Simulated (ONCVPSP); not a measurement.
**Pseudopotential generation, with input and output: Ra**

- system: radium (Ra, Z = 88), core [Rn], reference valence 7s2, valence charge 2.
- method: ONCV potential, PBE, fully relativistic, made with ONCVPSP 4.0.1

**Input**
```
# ATOM AND REFERENCE CONFIGURATION
# atsym  z   nc   nv     iexc    psfile
  Ra 88.00   15    1        4      upf
#
#   n    l    f
    1    0    2.00
    2    0    2.00
    2    1    6.00
    3    0    2.00
    3    1    6.00
    3    2   10.00
    4    0    2.00
    4    1    6.00
    4    2   10.00
    4    3   14.00
    5    0    2.00
    5    1    6.00
    5    2   10.00
    6    0    2.00
    6    1    6.00
    7    0    2.00
#
# PSEUDOPOTENTIAL AND OPTIMIZATION
# lmax
    2
#
#   l,   rc,      ep,       ncon, nbas, qcut
    0    4.00    0.00    3    7    1.50
    1    4.20    0.03    4    7    2.00
    2    4.35    0.33    3    7    1.90
#
# LOCAL POTENTIAL
# lloc, lpopt,  rc(5),   dvloc0
    4    5    2.70    0.00
#
# VANDERBILT-KLEINMAN-BYLANDER PROJECTORs
# l, nproj, debl
    0    2    3.80
    1    1    2.70
    2    2    3.50
#
# MODEL CORE CHARGE
# icmod, fcfact, rcfact
    0    0.00    0.00
#
# LOG DERIVATIVE ANALYSIS
# epsh1, epsh2, depsh
   -2.00    5.00    0.02
#
# OUTPUT GRID
# rlmax, drl
    6.00    0.01
#
# TEST CONFIGURATIONS
# ncnf
    4
# nvcnf
#   n    l    f
    1
    7    0    1.00
#
    1
    7    0    1.50
#
    2
    7    0    1.00
    7    1    1.00
#
    2
    7    0    1.50
    6    2    0.50
#
```

Hardware: 1 CPU thread, shared host.

Command:
```bash
oncvpspr.x < Ra.dat > Ra.out
```

**Log (extracts)**
```
ONCVPSP  (Optimized Norm-Conservinng Vanderbilt PSeudopotential)
relativistic version 4.0.1

#   n    l    f        energy (Ha)
    1    0    2.00    -3.8227810D+03
    2    0    2.00    -7.0177640D+02
    2    1    6.00    -5.6247958D+02    -6.7554558D+02
    3    0    2.00    -1.7403305D+02
    3    1    6.00    -1.3642621D+02    -1.6216494D+02
    3    2   10.00    -1.1206057D+02    -1.1739483D+02
    4    0    2.00    -4.2685345D+01
    4    1    6.00    -3.0868660D+01    -3.7420819D+01
    4    2   10.00    -2.1198575D+01    -2.2414943D+01
    4    3   14.00    -9.8317748D+00    -1.0134185D+01
    5    0    2.00    -8.8677837D+00
    5    1    6.00    -5.4768710D+00    -6.9132946D+00
    5    2   10.00    -2.4451580D+00    -2.6489457D+00
    6    0    2.00    -1.2765540D+00
    6    1    6.00    -5.5456714D-01    -7.6121201D-01
    7    0    2.00    -1.2057942D-01

Reference configufation results
  iterations    23
  all-electron total energy (Ha)   -2.50502738D+04

Begin loop to  construct optimized pseudo wave functions
and semi-local pseudopoentials for all angular momenta

   Wellstate for l =  0  n = 12 kap= -1
     eigenvalue =   3.6794
     asymptotic potential =   4.1794
     half-point radius =  6.9133

Calculating optimized projector #   1

 for l=   0

    Fraction of norm inside rc  0.350365
    Optimizing pswf for qcut=   1.50 a_B^-1,  ecut=   1.12 Ha
    Residual kinetic energy error=  8.19D-04 Ha

    Energy error per electron        Cutoff
         Ha          eV             Ha
         0.01000     0.27211        0.55
         0.00100     0.02721        1.07
         0.00010     0.00272        5.80
         0.00001     0.00027       10.29

Calculating optimized projector #   2

 for l=   0

    Fraction of norm inside rc  0.154593
    Optimizing pswf for qcut=   1.50 a_B^-1,  ecut=   1.12 Ha
    Residual kinetic energy error=  7.14D-01 Ha

    Energy error per electron        Cutoff
         Ha          eV             Ha
         0.01000     0.27211       10.83
         0.00100     0.02721       20.30
         0.00010     0.00272       46.75
         0.00001     0.00027      103.04

WARNING wellstate: moderately localized bound state found for n= 7 l=  1
WARNING scattering state with energy  0.05000000
WARNING will be used for the first projector

   Wellstate for l =  1  n =  7 kap= -2
     eigenvalue =   0.0500
     asymptotic potential =   0.5500
     half-point radius =  7.2172

Calculating optimized projector #   1

 for l=   1

    Fraction of norm inside rc  0.289271
    Optimizing pswf for qcut=   2.00 a_B^-1,  ecut=   2.01 Ha
    Residual kinetic energy error=  1.98D-03 Ha

    Energy error per electron        Cutoff
         Ha          eV             Ha
         0.01000     0.27211        0.64
         0.00100     0.02721        3.59
         0.00010     0.00272        8.09
         0.00001     0.00027       10.71

   Wellstate for l =  1  n =  7 kap=  1
     eigenvalue =   0.0300

Calculating optimized projector #   1

 for l=   1

    Fraction of norm inside rc  0.368570
    Optimizing pswf for qcut=   2.00 a_B^-1,  ecut=   2.01 Ha
    Residual kinetic energy error=  8.19D-05 Ha

    Energy error per electron        Cutoff
         Ha          eV             Ha
         0.01000     0.27211        0.51
         0.00100     0.02721        1.18
         0.00010     0.00272        1.93
         0.00001     0.00027        8.04

WARNING wellstate: localized bound state found for n= 6 l= 2
WARNING this state with energy -0.04474307
WARNING will be used for the first projector

   Wellstate for l =  2  n = 11 kap= -3
     eigenvalue =   3.4553
     asymptotic potential =   3.9553
     half-point radius =  6.8918

Calculating optimized projector #   1

 for l=   2

    Fraction of norm inside rc  0.564709
    Optimizing pswf for qcut=   1.90 a_B^-1,  ecut=   1.81 Ha
    Residual kinetic energy error=  3.61D-03 Ha

    Energy error per electron        Cutoff
         Ha          eV             Ha
         0.01000     0.27211        1.48
         0.00100     0.02721        3.75
         0.00010     0.00272       10.21
         0.00001     0.00027       21.16

Calculating optimized projector #   2

 for l=   2

    Fraction of norm inside rc  0.218130
    Optimizing pswf for qcut=   1.90 a_B^-1,  ecut=   1.81 Ha
    Residual kinetic energy error=  9.77D-01 Ha

    Energy error per electron        Cutoff
         Ha          eV             Ha
         0.01000     0.27211       17.40
         0.00100     0.02721       36.99
         0.00010     0.00272       84.78

   Wellstate for l =  2  n =  6 kap=  2
     eigenvalue =   0.3300

   Wellstate for l =  2  n = 11 kap=  2
     eigenvalue =   3.4467

Calculating optimized projector #   1

 for l=   2

    Fraction of norm inside rc  0.620913
    Optimizing pswf for qcut=   1.90 a_B^-1,  ecut=   1.81 Ha
    Residual kinetic energy error=  5.03D-03 Ha

    Energy error per electron        Cutoff
         Ha          eV             Ha
         0.01000     0.27211        1.58
         0.00100     0.02721        4.83
         0.00010     0.00272       11.67
         0.00001     0.00027       23.22

Calculating optimized projector #   2

 for l=   2

    Fraction of norm inside rc  0.220230
    Optimizing pswf for qcut=   1.90 a_B^-1,  ecut=   1.81 Ha
    Residual kinetic energy error=  9.57D-01 Ha

    Energy error per electron        Cutoff
         Ha          eV             Ha
         0.01000     0.27211       17.62
         0.00100     0.02721       37.55
         0.00010     0.00272       85.87

Construct Vanderbilt / Kleinmman-Bylander projectors

B matrix Hermiticity error, ll=  0  kap= -1
   1   2    8.4113D-05

  Orthonormal projector coefficients  5.2871E+00  3.2623E-01

B matrix Hermiticity error, ll=  2  kap= -3
   1   2    1.1690D-04

  Orthonormal projector coefficients -1.0845E+01  2.6632E+00

B matrix Hermiticity error, ll=  2  kap=  2
   1   2    1.2603D-04

  Orthonormal projector coefficients -6.5427E+00  3.3504E+00

 Orthonormal scalar projector coefficients, l =  1
  7.9825E-01  1.4787E-02

 Orthonormal spin-orbit projector coefficients, l =  1
  1.5553E-01 -1.5180E-01

 Orthonormal scalar projector coefficients, l =  2
 -9.0498E+00  2.8656E+00 -2.9491E-03  1.0297E-03

 Orthonormal spin-orbit projector coefficients, l =  2
 -2.0529E+00  7.1664E-02 -2.4433E-02  9.7372E-03

Pseudoatom total energy   -0.555301

Diagnostic tests using Vanderbilt-Kleinman-Bylander pseudopotentials
  relativistic with J = L +/- 1/2 projectors

   l  kap   rcore       rmatch      e in        delta e    norm test   slope test

   0  -1   4.0044413   4.1260248  -0.1205794   0.0000124   1.0003596   1.0067405
run_diag_r: lschvkbbe ERROR   2   0  -1  60  3.67942058E+00  4.04660748E+00
   0  -1   4.0044413   4.1260248   3.6794206   0.3671869  16.5390494   0.0621935

   1  -2   4.2007398   4.3282833   0.0500000   0.0000004   1.0000003   1.0000003
   1   1   4.2007398   4.3282833   0.0135977   0.0000003   1.0000003   1.0000003

   2  -3   4.3542530   4.4864576  -0.0447431  -0.0000374   0.9991763   0.9981161
   2   2   4.3542530   4.4864576  -0.0532988  -0.0000441   0.9988868   0.9979657
   2  -3   4.3542530   4.4864576   3.4552569   0.0000162   1.0064776   1.0064776
   2   2   4.3542530   4.4864576   3.4398130  -0.0002191   0.9978158   0.9978158

Diagnostic tests using Vanderbilt-Kleinman-Bylander pseudopotentials
  relativistic with scalar and spin-orbit non-local projectors

   l  kap   rcore       rmatch      e in        delta e    norm test   slope test

   0  -1   4.0044413   4.1260248  -0.1205794   0.0000124   1.0003596   1.0067405
run_diag_r: lschvkbbe ERROR   2   0  -1  60  3.67942058E+00  4.04660748E+00
   0  -1   4.0044413   4.1260248   3.6794206   0.3671869  16.5390494   0.0621935

   1  -2   4.2007398   4.3282833   0.0500000   0.0000004   1.0000003   1.0000003
   1   1   4.2007398   4.3282833   0.0135977   0.0000003   1.0000003   1.0000003

   2  -3   4.3542530   4.4864576  -0.0447431  -0.0005677   0.9979308   0.9820613
   2   2   4.3542530   4.4864576  -0.0532988  -0.0006184   0.9978311   0.9852216
   2  -3   4.3542530   4.4864576   3.4552569   0.0002284   1.0066102   1.0066102
   2   2   4.3542530   4.4864576   3.4398130   0.0000211   0.9990583   0.9990583

Ghost test for J = L + 1/2

 Testing for bound ghosts
   n   l    E NL Schr. Eq   E Basis Diag.   E Cutoff

   1   0       -0.120567       -0.120049     11.63

       1                       -0.340593      8.63  WARNING - GHOST(-)
   2   1       -0.033850       -0.028227      8.63

       2                       -4.208441     13.60  WARNING - GHOST(-)
   3   2       -0.044780       -0.044144     13.60

 Testing for highly-localized positive-energy ghosts
       l    <radius>/rc     E Basis Diag.   E Cutoff

       0        0.447438       -0.039005     11.63  WARNING - GHOST(+)

       0        0.782040        4.037290     11.63  WARNING - GHOST(+)

       2        0.733384        2.986862     13.60  WARNING - GHOST(+)

       2        0.797983        3.382767     13.60  WARNING - GHOST(+)

       2        0.659988        5.741737     13.60  WARNING - GHOST(+)

       2        0.957302        9.446794     13.60  WARNING - GHOST(+)

Ghost test for J = L - 1/2

 Testing for bound ghosts
   n   l    E NL Schr. Eq   E Basis Diag.   E Cutoff

   1   0       -0.120567       -0.120049     11.63

       1                       -0.257219      8.63  WARNING - GHOST(-)
   2   1       -0.047434       -0.044450      8.63

       2                       -1.569976     13.60  WARNING - GHOST(-)
   3   2       -0.053343       -0.052887     13.60

 Testing for highly-localized positive-energy ghosts
       l    <radius>/rc     E Basis Diag.   E Cutoff

       0        0.447438       -0.039005     11.63  WARNING - GHOST(+)

       0        0.782040        4.037290     11.63  WARNING - GHOST(+)

       2        0.434457        3.648342     13.60  WARNING - GHOST(+)

       2        0.955205        5.944800     13.60  WARNING - GHOST(+)

Test configuration 0

   n   l kap    f        eae           eps        diff
   1   0  -1  2.0000-3822.78100525
   2   0  -1  2.0000 -701.77640009
   2   1  -2  4.0000 -562.47958378
   2   1   1  2.0000 -675.54557753
   3   0  -1  2.0000 -174.03304797
   3   1  -2  4.0000 -136.42621411
   3   1   1  2.0000 -162.16493774
   3   2  -3  6.0000 -112.06056590
   3   2   2  4.0000 -117.39483404
   4   0  -1  2.0000  -42.68534522
   4   1  -2  4.0000  -30.86866034
   4   1   1  2.0000  -37.42081945
   4   2  -3  6.0000  -21.19857516
   4   2   2  4.0000  -22.41494253
   4   3  -4  8.0000   -9.83177477
   4   3   3  6.0000  -10.13418517
   5   0  -1  2.0000   -8.86778366
   5   1  -2  4.0000   -5.47687103
   5   1   1  2.0000   -6.91329462
   5   2  -3  6.0000   -2.44515804
   5   2   2  4.0000   -2.64894569
   6   0  -1  2.0000   -1.27655398
   6   1  -2  4.0000   -0.55456714
   6   1   1  2.0000   -0.76121201
   7   0  -1  2.0000   -0.12057942   -0.12056699    1.24E-05

    Total energies and differences
      AE_ref= -2.50502738E+04  AE_tst= -2.50502738E+04  dif=  0.00E+00
      PS_ref= -5.55301290E-01  PS_tst= -5.55301290E-01  dif= -2.22E-16
      PSP excitation error=  2.22E-16

Test configuration 1

psatom_r: WARNING lschvkbb convergence error n,l,kap,iter=   1   0  -1


ea(ii),et,emin,emax -1.516247E-01 -1.550602E-01 -1.550602E-01 -1.550602E-01
run_config_r: WARNING for fully non-local PS atom,
 WARNING no output for configuration 2

Test configuration 2

psatom_r: WARNING lschvkbb convergence error n,l,kap,iter=   1   0  -1


ea(ii),et,emin,emax -1.512765E-01 -1.529108E-01 -1.529108E-01 -1.529108E-01
run_config_r: WARNING for fully non-local PS atom,
 WARNING no output for configuration 3

Test configuration 3

psatom_r: WARNING lschvkbb convergence error n,l,kap,iter=   1   0  -1


ea(ii),et,emin,emax -1.516247E-01 -1.550602E-01 -1.550602E-01 -1.550602E-01
run_config_r: WARNING for fully non-local PS atom,
 WARNING no output for configuration 4

Test configuration 4

psatom_r: WARNING lschvkbb convergence error n,l,kap,iter=   1   0  -1


ea(ii),et,emin,emax -1.512765E-01 -1.529108E-01 -1.529108E-01 -1.529108E-01
run_config_r: WARNING for fully non-local PS atom,
 WARNING no output for configuration 5
```

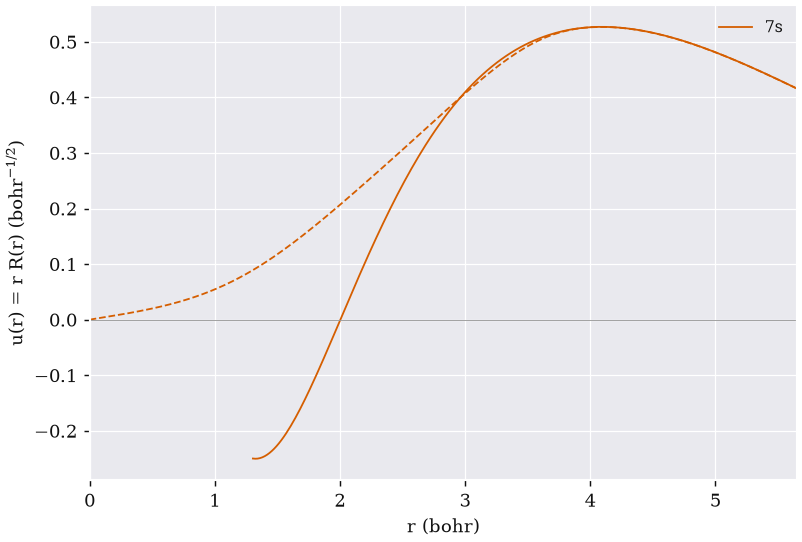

Figure 1. Partial waves u(r) = r R(r), all-electron (solid) and pseudo (dashed). The innermost oscillations of some all-electron curves aren't drawn. Reference configuration 7s2.

- Matching radii: 7s at 4.00 bohr. The curves merge smoothly, so the plot gives these only roughly.
- Nodes of the pseudo-waves: 7s has no node.
- Cutoffs needed: 1.1 Ha (loose) and 5.8 Ha (tight), as the cutoffs at which the residual kinetic energy of the hardest occupied pseudo-wave falls to 1 and 0.1 mHa per electron. The potential isn't sound: its ghost test gives GHOST(-) flagged for p3/2 at -9.3 eV, d5/2 at -114.5 eV, p1/2 at -7.0 eV, d3/2 at -42.7 eV; GHOST(+) flagged for s at -1.06 eV, s at 109.9 eV, d5/2 at 81.3 eV, d5/2 at 92.0 eV, d5/2 at 156.2 eV (the first five of each kind).

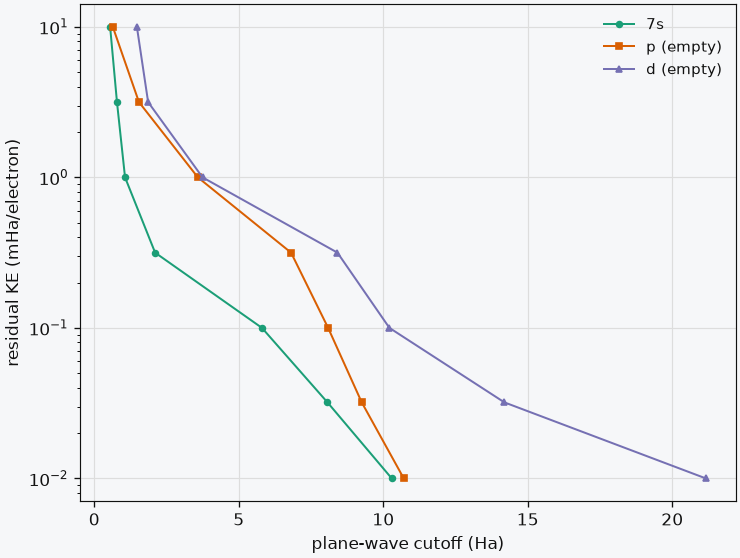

Figure 2. Residual kinetic energy of the pseudo-waves (the first of each channel, and further valence shells) beyond the plane-wave cutoff, as the generator prints it.

- Cutoffs for the occupied states: 1.1 Ha for 1 mHa and 5.8 Ha for 0.1 mHa per electron. The first is set by 7s.
- Cutoffs for 1 mHa per electron: d (empty): 3.7 Ha; p (empty): 3.6 Ha; 7s: 1.1 Ha.

**Key numbers**

- outcome: generated, with a ghost state
- cutoffs needed: 1.1 Ha and 5.8 Ha (the cutoffs at which the residual kinetic energy of the hardest occupied pseudo-wave falls to 1 and 0.1 mHa per electron); the channels without a valence shell are harder: p needs 4 Ha for 1 mHa, d needs 5 Ha for 1 mHa
- ghost test: GHOST(-) flagged for p3/2 at -9.3 eV, d5/2 at -114.5 eV, p1/2 at -7.0 eV, d3/2 at -42.7 eV; GHOST(+) flagged for s at -1.06 eV, s at 109.9 eV, d5/2 at 81.3 eV, d5/2 at 92.0 eV, d5/2 at 156.2 eV (the first five of each kind)
- configuration tests: 4 of 4 tests not solved
- clearest signs, in the scattering phases, of states that the all-electron atom lacks: s near 0.0 Ha
- range over which the phases arctan(r R′/R) at the test radius agree within 0.05 rad (a looser test near the poles than one of phase shifts): s: not judged, since its reference level lies on a steep step; p3/2: between about -0.3 and 0.4 Ha; p1/2: between about -0.2 and 0.7 Ha; d5/2: not judged, since its reference level lies on a steep step; d3/2: not judged, the stored energies step over a narrow level; f7/2: not judged, local potential alone; f5/2: not judged, local potential alone
- wall time: 12 s

**Notes**

The potential has a bound ghost state, so it can't be used as it stands.
